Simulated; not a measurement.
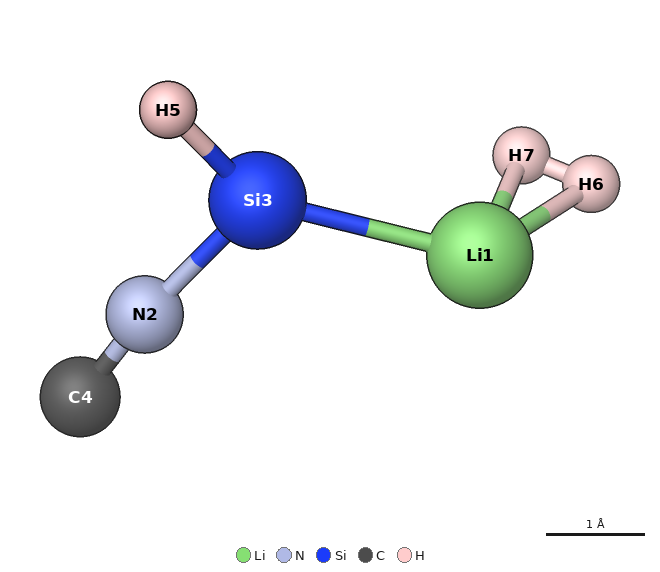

The atoms are numbered. State: neutral, doublet. The geometry was computed by an optimisation with PBE-D4/def2-SVP. No frequency run is at hand to confirm it as a minimum.

List the bonds and their lengths.

```
   bond  length (Å)
Li1–Si3       2.386
 Li1–H6       2.010
 Li1–H7       1.923
 N2–Si3       1.787
  N2–C4       1.195
 Si3–H5       1.518
  H6–H7       0.780
```

Timing: the run behind this (7 atoms in its input) needed 60 s (wall time) on 2 threads of Arm Neoverse V2. The host was shared, so the time is rough. The program was a development build.
